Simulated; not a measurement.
**In2O (hypothetical, Fm-3m): thermal expansion from first principles**

Aim: the lattice, expansion, heat capacity and bulk modulus of In2O (hypothetical) as it warms. The crystal structure is hypothetical: it was made by swapping elements on a known structure type.

Main program and level: unnamed code; DFT PBEsol, scalar-relativistic, plane waves, PAW.

## 1. Starting point

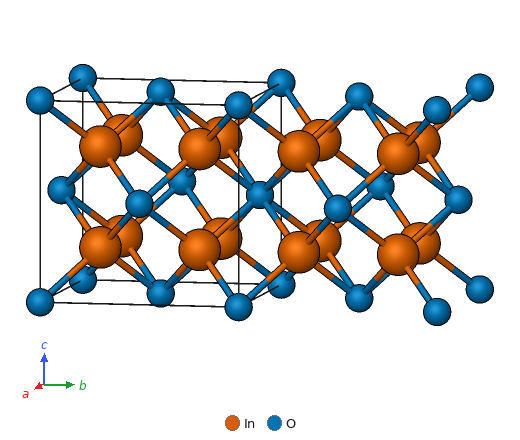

Start, viewed slightly off an axis; indium orange, oxygen blue. 1×2×1 cells are drawn. This picture shows the conventional cell, with its axes. Some periodic images of atoms are drawn too.

## 2. Probe on a coarse mesh

Before spending time, one coarse run tells the gap and the pressure of the starting cell.

The input, input.yaml:

```yaml
crystal:
  lattice:
    - [0.0, 2.80827, 2.80827]
    - [2.80827, 0.0, 2.80827]
    - [2.80827, 2.80827, 0.0]
  atoms:
    - { symbol: In, position: [0.25, 0.25, 0.25] }
    - { symbol: In, position: [0.75, 0.75, 0.75] }
    - { symbol: O, position: [0.0, 0.0, 0.0] }
kpoints:
  mp_grid: { grid: [6, 6, 6] }
hamiltonian:
  xc: pbesol
scf:
  occupations: { method: gaussian, width: 0.1 }
output:
  forces: true
  stress: true
  eigenvalues: true
```

Run with:

```
$ dft run input.yaml --threads 4 --pin off --max-ram 8192MiB --backend cpu --events-out ev --progress --plain --runs-dir out
```

Numbers of over 12 decimals in the logs are rounded to 6 here.

The log of the run:

```text
Engine: dft, x86_64-unknown-linux-gnu
Pseudopotentials: kind: paw
Pseudopotential: In, paw, valence charge 13, recommended cutoff 420 eV (normal), In.paw
Pseudopotential: O, paw, valence charge 6, recommended cutoff 420 eV (normal), O.paw
Functional definition: PBEsol
  exchange = pbesol_x
  correlation = pbesol_c
Crystal: 3 atoms, lattice volume = 44.294 Å³
Basis set: ecut = 420 eV, 893 PW (Γ), exchange–correlation on 54×54×54 points (8 copies of the dense FFT grid, shifted against one another)
Bands: 20, of which v1, the nominal top of the filled ones, is band 16 counted from 1 (15 counted from 0)
Symmetry: 48 space group operations
Space group: Fm-3m (ITA 225), of the structure as read, at distance tolerance 3.5e-5 Å
k-points: 16 of 216
Non-local potential: In, projectors of the file, l = 0: 2, l = 1: 2, l = 2: 2, l = 3: 2
Non-local potential: O, projectors of the file, l = 0: 2, l = 1: 2, l = 2: 1
PAW form: soft (Blöchl's): semilocal exchange-correlation on the pseudo side does not see the compensation charge
PAW frozen core: In, regenerated for the run's functional, and the local potential with it (the file was generated under x = pbe(κ = 0.804, μ = 0.219515), c = pbe(β = 0.066725))
PAW frozen core: O, regenerated for the run's functional, and the local potential with it (the file was generated under x = pbe(κ = 0.804, μ = 0.219515), c = pbe(β = 0.066725))
PAW one-centre angular grid: In, 590 points (default); XC on 64 Gauss nodes
PAW one-centre angular grid: O, 110 points (default); XC on 64 Gauss nodes
Initial density: superposition of atomic densities (neutral atoms: chi_scale 0, normalization atom), corrected by the library's trained network
Initial wavefunctions: pseudopotential atomic-orbital guess
Functional: x = pbesol(κ = 0.804, μ = 0.123457), c = pbesol(β = 0.046)
SCF iter   1: F=—  HF=-11608.112141 eV  |F-HF|=—  |Δ(HF+E_count)|=         —  Δρ=8.27e-3  dr2=2.41e-2  ethr=1.77e-3  ⟨swp⟩=5.4  Hψ=1503  notcnv=0
preconditioner: auto → none  [insulator: Δε(μ)=0.139 eV  Ē_g=15.838 eV  σ=0.100 eV  W_gap=0.65  n_scr=14 (ndim 8)  ℏωp=31.6 eV  f_vac=0.000  D(μ)=1.07/eV (n_scr^D=8)  ε∞_Penn≈5.0]
SCF iter   2: F=—  HF=-11608.105660 eV  |F-HF|=—  |Δ(HF+E_count)|=   6.48e-3  Δρ=1.96e-3  dr2=1.87e-3  ethr=7.53e-5  ⟨swp⟩=2.6  Hψ=674  notcnv=0
SCF iter   3: F=—  HF=-11608.105472 eV  |F-HF|=—  |Δ(HF+E_count)|=   1.88e-4  Δρ=5.98e-4  dr2=9.47e-5  ethr=5.86e-6  ⟨swp⟩=1.8  Hψ=348  notcnv=0
SCF iter   4: F=—  HF=-11608.105500 eV  |F-HF|=—  |Δ(HF+E_count)|=   2.77e-5  Δρ=1.32e-4  dr2=3.90e-6  ethr=2.96e-7  ⟨swp⟩=1.7  Hψ=348  notcnv=0
iter 5 did not close the SCF: its close was put off for the readings that it lacked (scf_convergence_deferred on its scf_iter line)
SCF iter   5: F=-11608.105501 eV  HF=-11608.105501 eV  |F-HF|=4.83e-8  |Δ(HF+E_count)|=   1.36e-6  Δρ=1.19e-5  dr2=6.77e-8  ethr=1.22e-8  ⟨swp⟩=2.0  Hψ=352  notcnv=0
SCF iter   6: F=-11608.105501 eV  HF=-11608.105501 eV  |F-HF|=3.64e-11  |Δ(HF+E_count)|=   3.01e-9  Δρ=1.07e-6  dr2=1.32e-10  ethr=2.11e-10  ⟨swp⟩=3.2  Hψ=1153  notcnv=0
SCF 1 converged in 6 iterations: F = -11608.105501 eV  dr2 = 1.32e-10
  greatest PAW one-centre occupation: 0.983 electrons in one spin orbital (limit 2), on the In atom at site 1 (counted from 0), in its partial waves of l = 2
SCF converged after 6 iterations
Free energy (F): -11608.105501 eV
Harris-Foulkes:  -11608.105501 eV  (|F-HF|=3.64e-11)
Internal energy: -11608.100857 eV  (E = F + TS)
E sigma→0 (E₀):  -11608.103179 eV
Entropy (-TS):   -0.004644 eV (-1.548 meV/atom)
Fermi energy:    14.733113 eV
--- Per-component energies (eV) ---
  E_band       = 82.369971
  E_kinetic    = 670.302362
  E_local      = -2064.282116  (includes V_loc(G=0)·N_el)
  E_nonlocal   = 785.336919
  E_hartree    = 812.414838
  E_xc         = -506.965436
  E_vxc        = -302.194762  (∫ρ·V_xc dr)
  E_paw        = -8314.403581  (= ΣΔE_a)
  E_vpaw       = -631.624537  (= ΣTr[D̂ρ^β])
  E_aug_tail   = 0.002376  (compensation charges beyond the density's cutoff)
  E_ewald      = -2991.013312
  E_core_change = 0.507093  (= ΣΔE_core)
  E_smearing   = -0.004644  (= −TS)
  E_closure    = 0.000000  (closes the sum)
  Σ components = -11608.105501   (vs F -11608.105501, Δ=0.00e0)
--- Forces (eV/Å), atoms counted from 1 ---
  atom   1  In     0.00000000    -0.00000000     0.00000000
  atom   2  In     0.00000000    -0.00000000     0.00000000
  atom   3  O     -0.00000000     0.00000000     0.00000000
  max |Σ_I F_I| component: 4.63e-17 eV/Å
--- Stress (GPa, compression-positive) ---
       36.972226       0.000000       0.000000
        0.000000      36.972226       0.000000
        0.000000      -0.000000      36.972226
  P = ⅓ Tr σ = 36.9722 GPa (369.722 kbar)
--- Band table (eV; the first three rows and the last of 16) ---
  k-point 0: bands = [... 12 lower, 10.5192, 10.5192, 10.5192, 16.3658, 16.3658, 16.3658, 19.8746, 22.4025]
  k-point 1: bands = [... 12 lower, 10.3555, 10.3555, 10.3975, 14.9413, 16.7910, 16.7910, 20.6979, 21.6418]
  k-point 2: bands = [... 12 lower, 9.8425, 10.0859, 10.0859, 14.3053, 17.4133, 17.4133, 19.8413, 21.1616]
  k-point 15: bands = [... 12 lower, 7.7405, 8.1609, 13.1077, 14.1217, 14.7709, 15.7898, 19.0219, 22.8783]
```

It took 1.4 s on 4 threads of Intel Xeon Platinum 8488C (Sapphire Rapids), shared host; peak memory 0.36 GiB.

In the SCF lines HF is the Harris–Foulkes energy and dr2 the Hartree energy of the density residual, in eV; the loop may stop once dr2 is under the threshold and the program's other checks hold. Hψ counts applications of the Hamiltonian.

This step gave:

```yaml
pressure: 36.97 GPa
volume_per_atom: 14.76 Å³
gap_on_the_k_mesh: 0 eV
```

The start is under 37 GPa at this level and looks like a metal on this mesh.

## 3. A loose first relaxation

The start is far from rest, so a relaxation with loose thresholds first brings it near the minimum.

Edit input.yaml of step 2 so:

```diff
@@ -19 +19,6 @@
   eigenvalues: true
+relax:
+  adjacent_minimum: "off"
+  f_tol: 0.05
+  max_steps: 80
+  cell: { stress_tol: 0.5 }
```

The log of the run:

```text
[...]
Crystal: 3 atoms, lattice volume = 44.294 Å³
Basis set: ecut = 420 eV, 893 PW (Γ), exchange–correlation on 54×54×54 points (8 copies of the dense FFT grid, shifted against one another)
Bands: 20, of which v1, the nominal top of the filled ones, is band 16 counted from 1 (15 counted from 0)
Symmetry: 48 space group operations
[...]
k-points: 16 of 216
[...]
SCF iter   1: F=—  HF=-11608.112141 eV  |F-HF|=—  |Δ(HF+E_count)|=         —  Δρ=8.27e-3  dr2=2.41e-2  ethr=1.77e-3  ⟨swp⟩=5.4  Hψ=1503  notcnv=0
[...]
SCF iter   6: F=-11608.105501 eV  HF=-11608.105501 eV  |F-HF|=5.28e-11  |Δ(HF+E_count)|=   3.11e-9  Δρ=1.05e-6  dr2=1.26e-10  ethr=2.14e-10  ⟨swp⟩=3.2  Hψ=1149  notcnv=0
SCF 1 converged in 6 iterations: F = -11608.105501 eV  dr2 = 1.26e-10
[...]
relax step   1: F+E_penalty+E_count = -11608.10550119 eV  Δ(F+E_penalty+E_count) = +0.000e0 eV  max|allowed force component| = 5.243e-17 eV/Å  Δτ_max = 0.0000 Å  P = +36.972 GPa  Ω = 44.294 Å³  (6 SCF iters, dr2 threshold 1.00e-7 eV, accepted)
Crystal: 3 atoms, lattice volume = 51.093 Å³
Basis set: ecut = 420 eV, 965 PW (Γ), exchange–correlation on 54×54×54 points (8 copies of the dense FFT grid, shifted against one another)
[...]
iter 1 solved again at ethr=1.07e-4 eV; its pass at ethr=3.10e-3 eV (dr2=3.43e-2 eV) is discarded
[...]
SCF iter   6: F=-11609.127445 eV  HF=-11609.127445 eV  |F-HF|=3.45e-8  |Δ(HF+E_count)|=   2.66e-6  Δρ=2.04e-5  dr2=1.66e-7  ethr=9.37e-10  ⟨swp⟩=3.4  Hψ=1405  notcnv=0
SCF 2 converged in 6 iterations: F = -11609.127445 eV  dr2 = 1.66e-7
[...]
relax step   2: F+E_penalty+E_count = -11609.12744502 eV  Δ(F+E_penalty+E_count) = -1.022e0 eV  max|allowed force component| = 4.626e-17 eV/Å  Δτ_max = 0.0000 Å  P = +14.433 GPa  Ω = 51.093 Å³  energy of the carried Pulay correction = -1.258e-2 eV  (6 SCF iters, dr2 threshold 3.00e-7 eV, accepted)
Crystal: 3 atoms, lattice volume = 56.644 Å³
Basis set: ecut = 420 eV, 1067 PW (Γ), exchange–correlation on 54×54×54 points (8 copies of the dense FFT grid, shifted against one another)
[...]
SCF iter   6: F=-11609.422147 eV  HF=-11609.422147 eV  |F-HF|=8.00e-11  |Δ(HF+E_count)|=   8.85e-9  Δρ=5.48e-7  dr2=1.55e-10  ethr=1.07e-10  ⟨swp⟩=1.8  Hψ=967  notcnv=0
SCF 3 converged in 6 iterations: F = -11609.422147 eV  dr2 = 1.55e-10
relax step   3: F+E_penalty+E_count = -11609.42214706 eV  Δ(F+E_penalty+E_count) = -2.947e-1 eV  max|allowed force component| = 5.975e-17 eV/Å  Δτ_max = 0.0000 Å  P = +3.723 GPa  Ω = 56.644 Å³  energy of the carried Pulay correction = -2.160e-2 eV  (6 SCF iters, dr2 threshold 3.00e-7 eV, accepted)
[...]
relax step   4: F+E_penalty+E_count = -11609.44659744 eV  Δ(F+E_penalty+E_count) = -2.445e-2 eV  max|allowed force component| = 1.542e-16 eV/Å  Δτ_max = 0.0000 Å  P = +0.365 GPa  Ω = 58.865 Å³  energy of the carried Pulay correction = -2.494e-2 eV  (6 SCF iters, dr2 threshold 3.00e-7 eV, accepted)
[...]
relax step   5: F+E_penalty+E_count = -11609.54690732 eV  Δ(F+E_penalty+E_count) = -1.003e-1 eV  max|allowed force component| = 1.018e-16 eV/Å  Δτ_max = 0.0000 Å  P = +2.543 GPa  Ω = 58.865 Å³  stress off target by 2.54e0 GPa  SCF on the basis re-selected at this cell (its energy is not comparable with the rows above)  (6 SCF iters)
[...]
relax step   6: F+E_penalty+E_count = -11609.56124840 eV  Δ(F+E_penalty+E_count) = -1.434e-2 eV  max|allowed force component| = 1.141e-16 eV/Å  Δτ_max = 0.0000 Å  P = +0.680 GPa  Ω = 60.635 Å³  energy of the carried Pulay correction = -3.163e-3 eV  (4 SCF iters, dr2 threshold 3.00e-7 eV, accepted)
[...]
relax step   7: F+E_penalty+E_count = -11609.56135959 eV  Δ(F+E_penalty+E_count) = -1.112e-4 eV  max|allowed force component| = 8.250e-17 eV/Å  Δτ_max = 0.0000 Å  P = +0.034 GPa  Ω = 61.325 Å³  energy of the carried Pulay correction = -4.571e-3 eV  (4 SCF iters, dr2 threshold 3.00e-7 eV, accepted)
[...]
SCF iter   5: F=-11609.566021 eV  HF=-11609.566021 eV  |F-HF|=1.78e-10  |Δ(HF+E_count)|=   5.93e-9  Δρ=1.20e-6  dr2=4.51e-10  ethr=9.37e-12  ⟨swp⟩=4.9  Hψ=1233  notcnv=0
SCF 8 converged in 5 iterations: F = -11609.566021 eV  dr2 = 4.51e-10
relax step   8: F+E_penalty+E_count = -11609.56602052 eV  Δ(F+E_penalty+E_count) = -4.661e-3 eV  max|allowed force component| = 1.180e-16 eV/Å  Δτ_max = 0.0000 Å  P = +0.059 GPa  Ω = 61.325 Å³  stress off target by 5.90e-2 GPa  SCF on the basis re-selected at this cell (its energy is not comparable with the rows above)  (5 SCF iters)
[...]
SCF converged after 5 iterations
Free energy (F): -11609.566021 eV
[...]
Internal energy: -11609.559744 eV  (E = F + TS)
E sigma→0 (E₀):  -11609.562882 eV
Entropy (-TS):   -0.006277 eV (-2.092 meV/atom)
Fermi energy:    9.041603 eV
[...]
--- Stress (GPa, compression-positive) ---
        0.058958       0.000000       0.000000
        0.000000       0.058958       0.000000
        0.000000       0.000000       0.058958
  P = ⅓ Tr σ = 0.0590 GPa (0.590 kbar)
--- Band table (eV; the first three rows and the last of 16) ---
  k-point 0: bands = [... 12 lower, 6.4082, 6.4082, 6.4082, 10.9793, 10.9793, 10.9793, 11.1848, 15.9588]
  k-point 1: bands = [... 12 lower, 6.2215, 6.3007, 6.3007, 9.0876, 11.2656, 11.2656, 13.2153, 15.2198]
  k-point 2: bands = [... 12 lower, 5.2322, 6.1187, 6.1187, 8.8040, 11.7360, 11.7360, 13.2157, 14.4961]
  k-point 15: bands = [... 12 lower, 4.0900, 4.8985, 8.2230, 8.3122, 8.9681, 10.3181, 12.6773, 15.7314]
--- Relaxed structure (6 steps of the walk, 6 accepted, 2 SCFs on fresh bases) ---
  F+E_penalty+E_count = -11609.56602052 eV   max|allowed force component| = 1.180e-16 eV/Å   (the final SCF, on the basis selected at the relaxed cell)
  cell:  # Å, volume = 61.3247 Å³
    - [0, 3.129934, 3.129934]
    - [3.129934, 0, 3.129934]
    - [3.129934, 3.129934, 0]
  atoms:
    - { symbol: In, position: [0.250000, 0.250000, 0.250000] }
    - { symbol: In, position: [0.75, 0.75, 0.75] }
    - { symbol: O, position: [0, 0, 0] }
```

The job ended after 3.9 s (4 threads; peak memory 0.37 GiB).

The steps of the relaxation:

```tsv
step	energy less that of the first step (eV)	largest force component (eV/Å)	pressure (GPa)	volume (Å³)
1	0.0000	0.0000	36.97	44.29
2	-1.0219	0.0000	14.43	51.09
3	-1.3166	0.0000	3.72	56.64
4	-1.3411	0.0000	0.37	58.86
5*	-1.4414	0.0000	2.54	58.86
6	-1.4557	0.0000	0.68	60.63
7	-1.4559	0.0000	0.03	61.32
8*	-1.4605	0.0000	0.06	61.32
```

Relaxation steps marked * repeat the geometry before them on a plane-wave basis chosen anew for their cell, so energy and pressure can jump there.

Forces are held to the 48 operations that the run works with; a distortion that breaks them can't arise in this run.

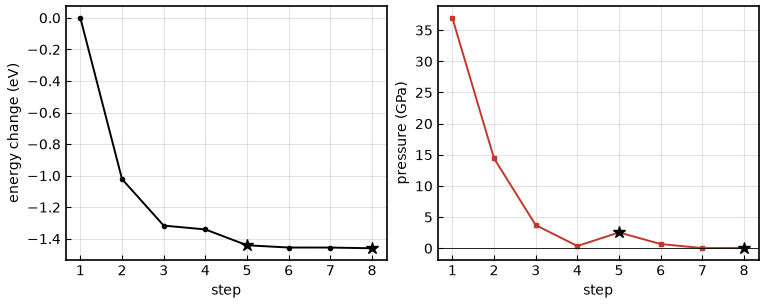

Energy and pressure along the relaxation. Stars mark steps on a basis chosen anew.

```tsv
conventional cell, symmetrised	before	after	change
a (Å)	5.617	6.260	+11.5 %
b (Å)	5.617	6.260	+11.5 %
c (Å)	5.617	6.260	+11.5 %
volume (Å³/atom)	14.76	20.44	+38.4 %
```

The relaxed structure:

```xyz
3
Lattice="0.0000 3.1299 3.1299 3.1299 0.0000 3.1299 3.1299 3.1299 0.0000" Properties=species:S:1:pos:R:3 pbc="T T T"
In    1.5650    1.5650    1.5650
In    4.6949    4.6949    4.6949
O     0.0000    0.0000    0.0000
```

Numbers from this step:

```
pressure        : 0.05896 GPa
volume per atom : 20.44 Å³
```

The relaxation ends with a pressure of 0.06 GPa.

## 4. Finding the static equilibrium

Phonons are second derivatives about a minimum, so cell and atoms are relaxed first, inside the symmetry of the start.

The input, input.yaml:

```yaml
crystal:
  lattice:
    - [0.0, 3.1299336634, 3.1299336634]
    - [3.1299336634, 0.0, 3.1299336634]
    - [3.1299336634, 3.1299336634, 0.0]
  atoms:
    - { symbol: In, position: [0.25, 0.25, 0.25] }
    - { symbol: In, position: [0.75, 0.75, 0.75] }
    - { symbol: O, position: [0.0, 0.0, 0.0] }
kpoints:
  mp_grid: { grid: [12, 12, 12] }
hamiltonian:
  xc: pbesol
scf:
  occupations: { method: gaussian, width: 0.1 }
output:
  forces: true
  stress: true
  eigenvalues: true
  write_density: true
  write_potential: true
  elf: true
  volumetric_format: npy
relax:
  adjacent_minimum: "off"
  f_tol: 0.005
  max_steps: 80
  cell: { stress_tol: 0.05 }
```

The log of the run:

```text
[...]
Crystal: 3 atoms, lattice volume = 61.325 Å³
Basis set: ecut = 420 eV, 1243 PW (Γ), exchange–correlation on 60×60×60 points (8 copies of the dense FFT grid, shifted against one another)
Bands: 20, of which v1, the nominal top of the filled ones, is band 16 counted from 1 (15 counted from 0)
Symmetry: 48 space group operations
[...]
k-points: 72 of 1728
[...]
SCF iter   1: F=—  HF=-11609.588878 eV  |F-HF|=—  |Δ(HF+E_count)|=         —  Δρ=1.69e-2  dr2=1.97e-1  ethr=1.77e-3  ⟨swp⟩=5.6  Hψ=6681  notcnv=0
[...]
SCF iter   7: F=-11609.559263 eV  HF=-11609.559263 eV  |F-HF|=1.31e-8  |Δ(HF+E_count)|=   1.77e-7  Δρ=8.65e-6  dr2=6.42e-8  ethr=3.13e-10  ⟨swp⟩=6.7  Hψ=9903  notcnv=0
SCF 1 converged in 7 iterations: F = -11609.559263 eV  dr2 = 6.42e-8
[...]
relax step   1: F+E_penalty+E_count = -11609.55926315 eV  Δ(F+E_penalty+E_count) = +0.000e0 eV  max|allowed force component| = 3.392e-17 eV/Å  Δτ_max = 0.0000 Å  P = +0.038 GPa  Ω = 61.325 Å³  (7 SCF iters, dr2 threshold 1.00e-7 eV, accepted)
[...]
SCF iter   5: F=-11609.559263 eV  HF=-11609.559263 eV  |F-HF|=5.46e-12  |Δ(HF+E_count)|=  4.91e-11  Δρ=7.13e-8  dr2=2.42e-12  ethr=1.00e-12  ⟨swp⟩=6.1  Hψ=6815  notcnv=0
SCF 2 converged in 5 iterations: F = -11609.559263 eV  dr2 = 2.42e-12
relax step   2: F+E_penalty+E_count = -11609.55926316 eV  Δ(F+E_penalty+E_count) = -6.565e-9 eV  max|allowed force component| = 1.369e-17 eV/Å  Δτ_max = 0.0000 Å  P = +0.038 GPa  Ω = 61.325 Å³  stress off target by 3.76e-2 GPa  SCF on the basis re-selected at this cell (its energy is not comparable with the rows above)  (5 SCF iters)
[...]
SCF converged after 5 iterations
Free energy (F): -11609.559263 eV
[...]
Internal energy: -11609.553171 eV  (E = F + TS)
E sigma→0 (E₀):  -11609.556217 eV
Entropy (-TS):   -0.006092 eV (-2.031 meV/atom)
Fermi energy:    9.094374 eV
[...]
--- Stress (GPa, compression-positive) ---
        0.037631       0.000000       0.000000
       -0.000000       0.037631      -0.000000
        0.000000      -0.000000       0.037631
  P = ⅓ Tr σ = 0.0376 GPa (0.376 kbar)
--- Band table (eV; the first three rows and the last of 72) ---
  k-point 0: bands = [... 12 lower, 6.4198, 6.4198, 6.4198, 10.9781, 10.9781, 10.9781, 11.1826, 15.9573]
  k-point 1: bands = [... 12 lower, 6.3896, 6.3896, 6.3925, 9.9227, 11.0573, 11.0573, 12.3062, 15.6841]
  k-point 2: bands = [... 12 lower, 6.2303, 6.3119, 6.3119, 9.0886, 11.2648, 11.2648, 13.2139, 15.2188]
  k-point 71: bands = [... 12 lower, 3.4721, 4.8264, 8.7006, 8.7006, 9.0900, 9.4720, 14.0159, 14.0159]
--- Relaxed structure (1 steps of the walk, 1 accepted, 1 SCFs on fresh bases) ---
[...]
cell:  # Å, volume = 61.3247 Å³
    - [0.0, 3.1299336634, 3.1299336634]
    - [3.1299336634, 0.0, 3.1299336634]
    - [3.1299336634, 3.1299336634, 0.0]
  atoms:
    - { symbol: In, position: [0.25, 0.25, 0.25] }
    - { symbol: In, position: [0.750000, 0.750000, 0.750000] }
    - { symbol: O, position: [0.0, 0.0, 0.0] }
```

Run time: 2.3 s. Hardware: 4 threads; peak memory 0.48 GiB; 7.9 s of CPU time.

Little changed from the start: no atom moved by 0.005 Å and no cell edge by 0.1 %.

Numbers from this step:

```yaml
pressure: 0.03763 GPa
```

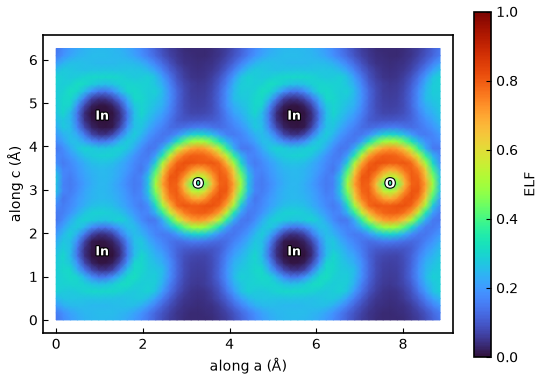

ELF in the ac plane of a cell with a along [110], b along [-110] and c along [001] of the cube at fractional y = 0.000, with atoms of In and O within 0.2 Å of it. It is the smooth field of the valence electrons, not physical close to the nuclei. The map starts off the cell's origin, so that atoms lie inside it.

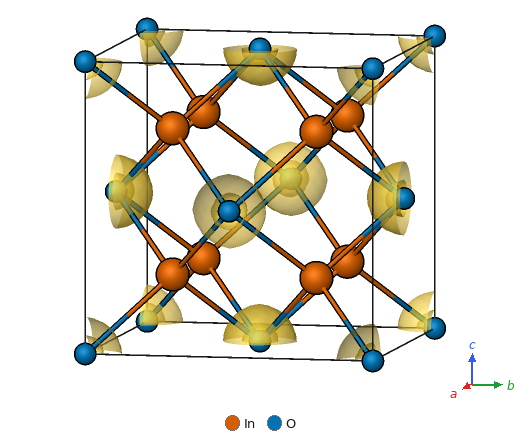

Surface of ELF = 0.74.

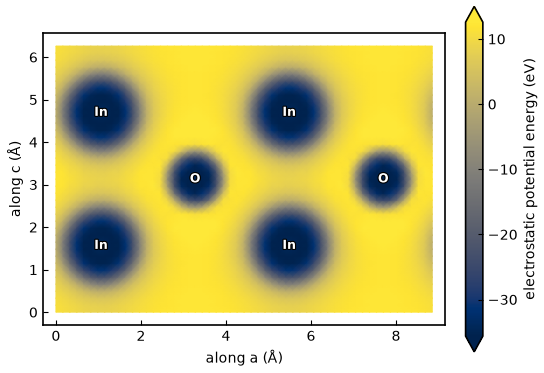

Electrostatic potential energy in the ac plane of a cell with a along [110], b along [-110] and c along [001] of the cube at fractional y = 0.000, with atoms of In and O within 0.2 Å of it. With pseudopotentials it is smooth inside the atoms' cores, unlike the true potential. The map starts off the cell's origin, so that atoms lie inside it.

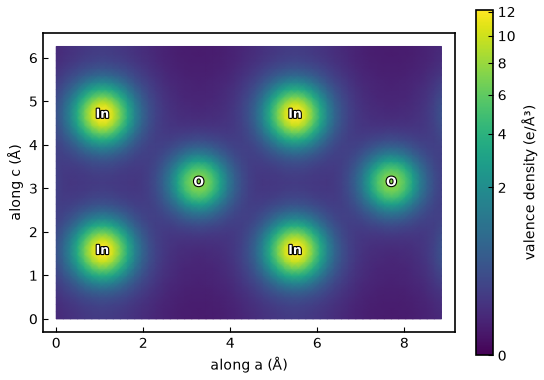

Valence density in the ac plane of a cell with a along [110], b along [-110] and c along [001] of the cube at fractional y = 0.000, with atoms of In and O within 0.2 Å of it. It is the smooth field of the valence electrons, not physical close to the nuclei. The map starts off the cell's origin, so that atoms lie inside it. The colour scale is stretched toward low values.

(Continued in part 2 of 3.)

[Logs are printed without paths, hosts, clocks, repeated set-up lines and the standing remarks that a program may print on its own settings, such as how far it seeks lower states.]

[Hosts, paths, dates, database ids (printed as entryN), source tags and the programs' standing remarks are cut or masked in the printed files.]

[A step with changed settings may run another functional than the one named; its input shows which.]

[Pressures of single members of a volume series are the stress at the run's cutoff; with an incomplete basis they can lie off −dE/dV of the same runs, and they are not shown converged.]
